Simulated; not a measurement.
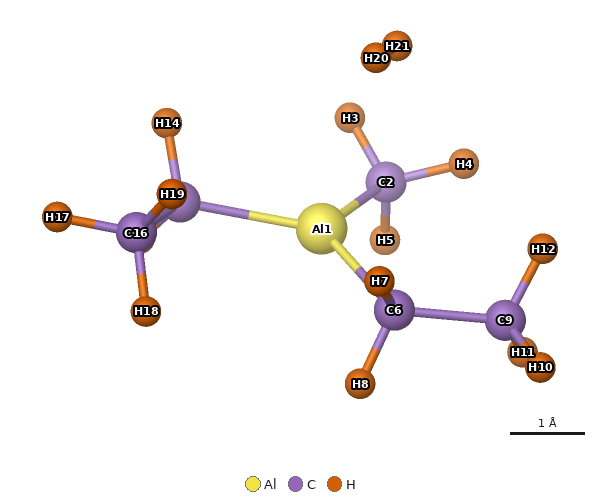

Fig. 1: The input geometry (ball-and-stick view, seen at a tilt; atoms are numbered from 1 in the order of the input). Sticks mark near contacts.

# Run report: C5H15Al, nudged elastic band (part 1 of 2)

System: C5H15Al.
Method: RKS PBE/6-31G*.

It belongs to a series of runs on one base structure; here: band between the two ends. Figures and captions count atoms from 1; the log counts them from 0 in places.

### The input
```yaml
crystal:
  periodic: [false, false, false]
  atoms:
    - { symbol: Al, position_ang: [-0.063369, 0.319166, 0.115931] }
    - { symbol: C, position_ang: [-0.159328, 0.609248, 2.076765] }
    - { symbol: H, position_ang: [-1.081134, 0.202265, 2.52891] }
    - { symbol: H, position_ang: [0.703065, 0.171761, 2.611533] }
    - { symbol: H, position_ang: [-0.147257, 1.692618, 2.30744] }
    - { symbol: C, position_ang: [1.689484, 0.359246, -0.83097] }
    - { symbol: H, position_ang: [1.730892, -0.505874, -1.525607] }
    - { symbol: H, position_ang: [1.683445, 1.241266, -1.507267] }
    - { symbol: C, position_ang: [2.954976, 0.390433, 0.048782] }
    - { symbol: H, position_ang: [3.885468, 0.428138, -0.549281] }
    - { symbol: H, position_ang: [2.96524, 1.269332, 0.719249] }
    - { symbol: H, position_ang: [3.024794, -0.502741, 0.696982] }
    - { symbol: C, position_ang: [-1.746764, 0.120159, -0.931614] }
    - { symbol: H, position_ang: [-2.382365, -0.638881, -0.430976] }
    - { symbol: H, position_ang: [-2.319734, 1.065066, -0.818243] }
    - { symbol: C, position_ang: [-1.601165, -0.21933, -2.427831] }
    - { symbol: H, position_ang: [-2.577855, -0.287705, -2.943822] }
    - { symbol: H, position_ang: [-1.005246, 0.541046, -2.963956] }
    - { symbol: H, position_ang: [-1.089137, -1.186891, -2.579646] }
    - { symbol: H, position_ang: [0.245499, -2.597223, 0.298081] }
    - { symbol: H, position_ang: [0.183591, -2.387999, 1.01844] }
basis:
  gaussian: { orbitals: "6-31G*" }
hamiltonian:
  xc: pbe
neb:
  order_check: false
  images: 6
  f_tol: 0.03
  max_iterations: 60
  climbing: false
  final_atoms:
    - { symbol: Al, position_ang: [0.26279988, -0.95821879, -0.50090313] }
    - { symbol: C, position_ang: [-0.18088091, -0.3756069, 2.47344053] }
    - { symbol: H, position_ang: [-1.1579308, 0.12520296, 2.41317549] }
    - { symbol: H, position_ang: [0.1234108, -0.48386443, 3.52581018] }
    - { symbol: H, position_ang: [0.5804435, 0.23439919, 1.95765229] }
    - { symbol: C, position_ang: [2.14743618, -0.32669636, -0.57706627] }
    - { symbol: H, position_ang: [2.73992551, -0.87133871, 0.18526588] }
    - { symbol: H, position_ang: [2.55469041, -0.69077642, -1.54523572] }
    - { symbol: C, position_ang: [2.38948728, 1.1907199, -0.45896364] }
    - { symbol: H, position_ang: [3.45750908, 1.45657595, -0.5731631] }
    - { symbol: H, position_ang: [1.82898413, 1.75588816, -1.22539847] }
    - { symbol: H, position_ang: [2.06619111, 1.58320849, 0.52336254] }
    - { symbol: C, position_ang: [-1.29081535, 0.19472548, -0.96598727] }
    - { symbol: H, position_ang: [-2.14995424, -0.06374381, -0.31685505] }
    - { symbol: H, position_ang: [-1.06396825, 1.25861386, -0.76253139] }
    - { symbol: C, position_ang: [-1.70771666, 0.02947753, -2.44657966] }
    - { symbol: H, position_ang: [-2.59022763, 0.6459527, -2.70261977] }
    - { symbol: H, position_ang: [-0.90012605, 0.32922167, -3.13981072] }
    - { symbol: H, position_ang: [-1.96958719, -1.01738107, -2.68668386] }
    - { symbol: H, position_ang: [0.00946787, -2.54467559, -0.30209232] }
    - { symbol: H, position_ang: [-0.25603867, -1.38858379, 2.03808348] }
  initial_path:
    images:
      - { positions_ang: [[-0.063369, 0.319166, 0.115931], [-0.159328, 0.609248, 2.076765], [-1.081134, 0.202265, 2.52891], [0.703065, 0.171761, 2.611533], [-0.147257, 1.692618, 2.30744], [1.689484, 0.359246, -0.83097], [1.730892, -0.505874, -1.525607], [1.683445, 1.241266, -1.507267], [2.954976, 0.390433, 0.048782], [3.885468, 0.428138, -0.549281], [2.96524, 1.269332, 0.719249], [3.024794, -0.502741, 0.696982], [-1.746764, 0.120159, -0.931614], [-2.382365, -0.638881, -0.430976], [-2.319734, 1.065066, -0.818243], [-1.601165, -0.21933, -2.427831], [-2.577855, -0.287705, -2.943822], [-1.005246, 0.541046, -2.963956], [-1.089137, -1.186891, -2.579646], [0.245499, -2.597223, 0.298081], [0.183591, -2.387999, 1.01844]] }
      - { positions_ang: [[-0.04568223, 0.23079121, 0.08239137], [-0.11815888, 0.45692105, 2.14556223], [-1.06391991, 0.08453927, 2.57505235], [0.71390578, -0.05838172, 2.64051856], [-0.04016322, 1.52431695, 2.40825783], [1.69540633, 0.24524382, -0.87220577], [1.815617, -0.67404249, -1.40787737], [1.65560772, 1.01284709, -1.63879241], [2.9016992, 0.48078084, -0.01643838], [3.82795795, 0.32971888, -0.42238154], [2.97856474, 1.38133592, 0.31637089], [2.84158201, -0.09599146, 0.73762758], [-1.733817, 0.08674648, -0.95023346], [-2.35164275, -0.71726653, -0.52061385], [-2.31300096, 1.01756656, -0.79027906], [-1.54812515, -0.14904552, -2.44544775], [-2.5077489, -0.27902808, -2.97326132], [-1.03275753, 0.68582656, -2.91442933], [-0.95042547, -1.04589122, -2.62049227], [0.09951125, -2.34617227, 0.39380103], [0.06869, -2.08771535, 1.18577068]] }
      - { positions_ang: [[-0.02799546, 0.14241642, 0.04885174], [-0.07698976, 0.30459409, 2.21435947], [-1.04670582, -0.03318645, 2.6211947], [0.72474655, -0.28852444, 2.66950412], [0.06693056, 1.35601589, 2.50907566], [1.70132867, 0.13124165, -0.91344155], [1.900342, -0.84221098, -1.29014773], [1.62777044, 0.78442818, -1.77031781], [2.8484224, 0.57112867, -0.08165876], [3.77044791, 0.23129975, -0.29548208], [2.99188947, 1.49333985, -0.08650722], [2.65837003, 0.31075807, 0.77827316], [-1.72087, 0.05333397, -0.96885292], [-2.3209205, -0.79565206, -0.61025171], [-2.30626791, 0.97006711, -0.76231512], [-1.49508529, -0.07876104, -2.46306451], [-2.4376428, -0.27035115, -3.00270065], [-1.06026906, 0.83060713, -2.86490267], [-0.81171394, -0.90489145, -2.66133854], [-0.0464765, -2.09512153, 0.48952105], [-0.046211, -1.78743169, 1.35310136]] }
      - { positions_ang: [[-0.01030869, 0.05404163, 0.01531211], [-0.03582064, 0.15226714, 2.2831567], [-1.02949173, -0.15091218, 2.66733705], [0.73558733, -0.51866716, 2.69848968], [0.17402435, 1.18771484, 2.60989349], [1.707251, 0.01723947, -0.95467732], [1.985067, -1.01037946, -1.1724181], [1.59993316, 0.55600926, -1.90184322], [2.79514561, 0.66147651, -0.14687915], [3.71293786, 0.13288063, -0.16858261], [3.00521421, 1.60534377, -0.48938533], [2.47515804, 0.71750761, 0.81891873], [-1.70792299, 0.01992145, -0.98747238], [-2.29019825, -0.87403759, -0.69988956], [-2.29953487, 0.92256767, -0.73435119], [-1.44204544, -0.00847655, -2.48068126], [-2.3675367, -0.26167423, -3.03213997], [-1.0877806, 0.97538769, -2.815376], [-0.67300241, -0.76389167, -2.70218481], [-0.19246425, -1.8440708, 0.58524108], [-0.161112, -1.48714804, 1.52043204]] }
      - { positions_ang: [[0.03628687, -0.12844191, -0.07280705], [-0.03889962, 0.01157358, 2.33982463], [-1.0404627, -0.16192104, 2.65080355], [0.65277958, -0.61232793, 2.82910071], [0.27798156, 0.97939786, 2.55992382], [1.77267274, -0.08075229, -0.91840536], [2.12921465, -1.06258871, -0.92800768], [1.72439679, 0.2800032, -1.90726732], [2.7143615, 0.77580321, -0.21941424], [3.65180087, 0.27980033, -0.17199434], [2.84289194, 1.6748518, -0.76719211], [2.33821477, 1.01550039, 0.79411595], [-1.64278747, 0.03057381, -0.99238285], [-2.25699671, -0.79187514, -0.68358657], [-2.12013976, 0.95021736, -0.72639238], [-1.4572671, 0.02706738, -2.48335964], [-2.36930422, -0.12829456, -2.99768251], [-1.07276346, 0.94512707, -2.8404981], [-0.79878101, -0.73967597, -2.71747594], [-0.22618299, -1.83656402, 0.49950203], [-0.22391623, -1.34437444, 1.6660954]] }
      - { positions_ang: [[0.1117912, -0.4050342, -0.21550574], [-0.08622672, -0.11748658, 2.38436327], [-1.07961874, -0.06621304, 2.5715942], [0.47632332, -0.56950676, 3.0613372], [0.37880221, 0.73106497, 2.35916664], [1.89759389, -0.16273365, -0.80462566], [2.33278493, -0.99883871, -0.5569165], [2.00116133, -0.04359, -1.78659012], [2.6060701, 0.91410877, -0.29926404], [3.58703694, 0.67205887, -0.30571726], [2.50492267, 1.70186392, -0.91992757], [2.24754021, 1.20473643, 0.70386482], [-1.52546343, 0.08529103, -0.98358432], [-2.22131588, -0.5491647, -0.56134273], [-1.76808259, 1.05301619, -0.73843872], [-1.54075029, 0.02787076, -2.47109965], [-2.44294536, 0.12978786, -2.89932827], [-1.01521766, 0.73982527, -2.94026898], [-1.18904973, -0.83224433, -2.70721191], [-0.1476327, -2.07260121, 0.23230392], [-0.23462371, -1.35911089, 1.79009142]] }
      - { positions_ang: [[0.18729554, -0.6816265, -0.35820443], [-0.13355382, -0.24654674, 2.4289019], [-1.11877477, 0.02949496, 2.49238484], [0.29986706, -0.5266856, 3.29357369], [0.47962285, 0.48273208, 2.15840947], [2.02251504, -0.244715, -0.69084597], [2.53635522, -0.93508871, -0.18582531], [2.27792587, -0.36718321, -1.66591292], [2.49777869, 1.05241433, -0.37911384], [3.52227301, 1.06431741, -0.43944018], [2.1669534, 1.72887604, -1.07266302], [2.15686566, 1.39397246, 0.61361368], [-1.40813939, 0.14000825, -0.97478579], [-2.18563506, -0.30645425, -0.43909889], [-1.41602542, 1.15581502, -0.75048506], [-1.62423348, 0.02867414, -2.45883965], [-2.5165865, 0.38787028, -2.80097402], [-0.95767186, 0.53452347, -3.04003985], [-1.57931846, -0.9248127, -2.69694789], [-0.06908242, -2.3086384, -0.0348942], [-0.24533119, -1.37384734, 1.91408745]] }
      - { positions_ang: [[0.26279988, -0.95821879, -0.50090313], [-0.18088091, -0.3756069, 2.47344053], [-1.1579308, 0.12520296, 2.41317549], [0.1234108, -0.48386443, 3.52581018], [0.5804435, 0.23439919, 1.95765229], [2.14743618, -0.32669636, -0.57706627], [2.73992551, -0.87133871, 0.18526588], [2.55469041, -0.69077642, -1.54523572], [2.38948728, 1.1907199, -0.45896364], [3.45750908, 1.45657595, -0.5731631], [1.82898413, 1.75588816, -1.22539847], [2.06619111, 1.58320849, 0.52336254], [-1.29081535, 0.19472548, -0.96598727], [-2.14995424, -0.06374381, -0.31685505], [-1.06396825, 1.25861386, -0.76253139], [-1.70771666, 0.02947753, -2.44657966], [-2.59022763, 0.6459527, -2.70261977], [-0.90012605, 0.32922167, -3.13981072], [-1.96958719, -1.01738107, -2.68668386], [0.00946787, -2.54467559, -0.30209232], [-0.25603867, -1.38858379, 2.03808348]] }
```

Run on 4 threads of Arm Neoverse V2, 24 GiB of memory available, shared host.

Launch command:
```bash
dft run input.yaml --threads 4 --pin off --max-ram 5120MiB --backend cpu --events-out ev --progress --plain --runs-dir out
```

### Log
```
Engine: dft, aarch64-unknown-linux-gnu
Functional definition: PBE
  parameter kappa = 0.804
  parameter beta = 0.06672455060314922
  exchange = pbe_x(kappa = kappa, mu = beta*pi^2/3)
  correlation = pbe_c(beta = beta)
1715 factors; their error is unknown
mean field evaluation 1: about -11992.1841 eV, gradient 9.4e1 eV
mean field evaluation 2: about -11964.3595 eV, gradient 1.3e2 eV
mean field evaluation 4: about -12013.8328 eV, gradient 6.4e0 eV
mean field evaluation 8: about -12013.9340 eV, gradient 9.7e-2 eV
mean field evaluation 16: about -12013.8329 eV, gradient 4.4e-4 eV
mean field -12013.83292071 eV, -441.5002165676 hartree, gradient 2.1e-5 eV, S^2 0.000000; 0 other end points of the search recorded, 0 dependent functions left out
the calculation of the forces begins
reference -12013.83295898 eV, -441.5002179742 hartree; 29, 29 occupied and 95, 95 virtual orbitals, 1715 factors
1715 factors; their error is unknown
mean field evaluation 32: about -12014.2142 eV, gradient 1.3e-2 eV
mean field -12014.21423445 eV, -441.5142295890 hartree, gradient 1.6e-5 eV, S^2 0.000000; 0 other end points of the search recorded, 0 dependent functions left out
[... from here on the field's lines of each further geometry are left out, up to the last ...]
NEB iter   1: max|band force component| = 9.911e0 eV/Å  barrier→ = 5.5714 eV  barrier← = 5.9527 eV  Δτ_max = 0.2000 Å  (233 SCF iters)
NEB iter   2: max|band force component| = 2.955e0 eV/Å  barrier→ = 1.5822 eV  barrier← = 1.9635 eV  Δτ_max = 0.2000 Å  (183 SCF iters)
NEB iter   3: max|band force component| = 1.991e0 eV/Å  barrier→ = 1.2852 eV  barrier← = 1.6666 eV  Δτ_max = 0.2000 Å  (166 SCF iters)
NEB iter   4: max|band force component| = 3.452e-1 eV/Å  barrier→ = 1.0441 eV  barrier← = 1.4254 eV  Δτ_max = 0.2000 Å  (165 SCF iters)
NEB iter   5: max|band force component| = 4.699e-1 eV/Å  barrier→ = 0.9713 eV  barrier← = 1.3526 eV  Δτ_max = 0.1007 Å  (164 SCF iters)
NEB iter   6: max|band force component| = 7.696e-1 eV/Å  barrier→ = 0.8658 eV  barrier← = 1.2471 eV  Δτ_max = 0.0503 Å  (164 SCF iters)
NEB iter   7: max|band force component| = 3.754e-1 eV/Å  barrier→ = 0.7995 eV  barrier← = 1.1808 eV  Δτ_max = 0.0984 Å  (170 SCF iters)
NEB iter   8: max|band force component| = 5.324e-1 eV/Å  barrier→ = 0.5877 eV  barrier← = 0.9691 eV  Δτ_max = 0.0488 Å  (168 SCF iters)
NEB iter   9: max|band force component| = 4.781e-1 eV/Å  barrier→ = 0.4321 eV  barrier← = 0.8134 eV  Δτ_max = 0.0488 Å  (162 SCF iters)
NEB iter  10: max|band force component| = 3.868e-1 eV/Å  barrier→ = 0.2862 eV  barrier← = 0.6675 eV  Δτ_max = 0.0972 Å  (171 SCF iters)
NEB iter  11: max|band force component| = 2.661e-1 eV/Å  barrier→ = 0.1971 eV  barrier← = 0.5784 eV  Δτ_max = 0.0972 Å  (168 SCF iters)
NEB iter  12: max|band force component| = 2.084e-1 eV/Å  barrier→ = 0.2194 eV  barrier← = 0.6007 eV  Δτ_max = 0.0531 Å  (168 SCF iters)
NEB iter  13: max|band force component| = 5.860e-2 eV/Å  barrier→ = 0.2120 eV  barrier← = 0.5933 eV  Δτ_max = 0.0770 Å  (169 SCF iters)
NEB iter  14: max|band force component| = 1.220e-1 eV/Å  barrier→ = 0.2022 eV  barrier← = 0.5836 eV  Δτ_max = 0.0387 Å  (166 SCF iters)
NEB iter  15: max|band force component| = 6.221e-2 eV/Å  barrier→ = 0.1939 eV  barrier← = 0.5753 eV  Δτ_max = 0.0387 Å  (171 SCF iters)
the calculation of the forces begins
reference -12014.20150815 eV, -441.5137619064 hartree; 29, 29 occupied and 95, 95 virtual orbitals, 1715 factors
1715 factors; their error is unknown
mean field -12013.64415355 eV, -441.4932795026 hartree, gradient 3.8e-5 eV, S^2 0.000000; 1 other end points of the search recorded, 0 dependent functions left out
the calculation of the forces begins
reference -12013.64419452 eV, -441.4932810082 hartree; 29, 29 occupied and 95, 95 virtual orbitals, 1715 factors
NEB iter  16: max|band force component| = 1.908e-2 eV/Å  barrier→ = 0.1888 eV  barrier← = 0.5701 eV  Δτ_max = 0.0000 Å  (354 SCF iters)
```

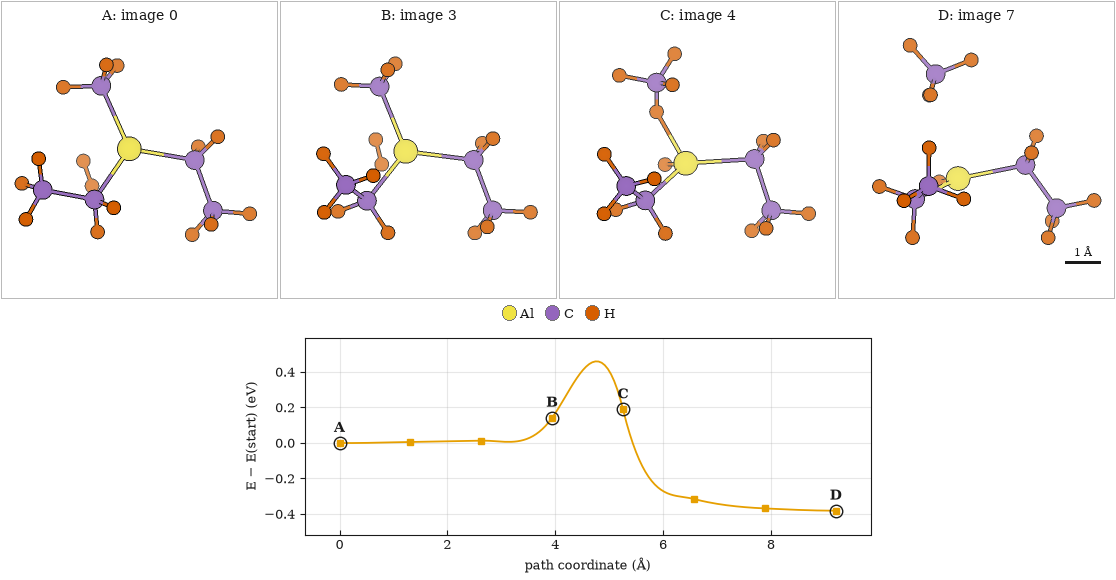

Fig. 2: Images of the last band (counted from 0; ball-and-stick, seen at a tilt) above the energy along the path; the line is a cubic interpolation that uses the forces. The highest image is number 4, 0.189 eV above the start and 0.570 eV above the end; the end lies 0.381 eV below the start. The path is 9.20 Å long. The band converged in 16 iterations.

Time and hardware: the PBE/6-31G* path search behind this (21 atoms in its input) took 3.3 min of wall time on 4 threads of Arm Neoverse V2. The machine was shared with other jobs. The program was a development build.
